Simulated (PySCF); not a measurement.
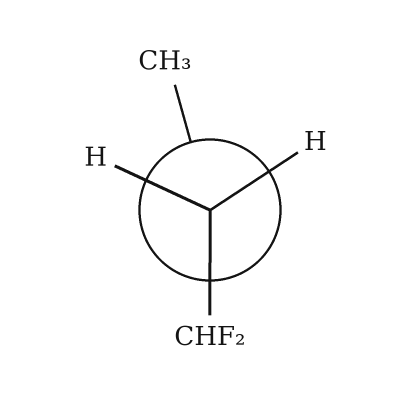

A Newman projection along the C–O bond, carbon in front; angles are drawn as computed, but eclipsed bonds slightly apart. Geometry: a frame of a GFN2-xTB molecular-dynamics simulation, not a minimum.

Which molecule is it?

C3H6F2O, COCC(F)F

What is the torsion angle from the front CHF2 to the back CH3? The sign is positive where the front bond must turn clockwise to cover the back bond.

164°, antiperiplanar (anti).

The PBE0/pcSseg-1 NMR shielding run behind this (12 atoms in its input) took 15 s of wall time on one thread of Arm Neoverse N1, with a peak memory of 0.65 GiB. The host was shared with other jobs.
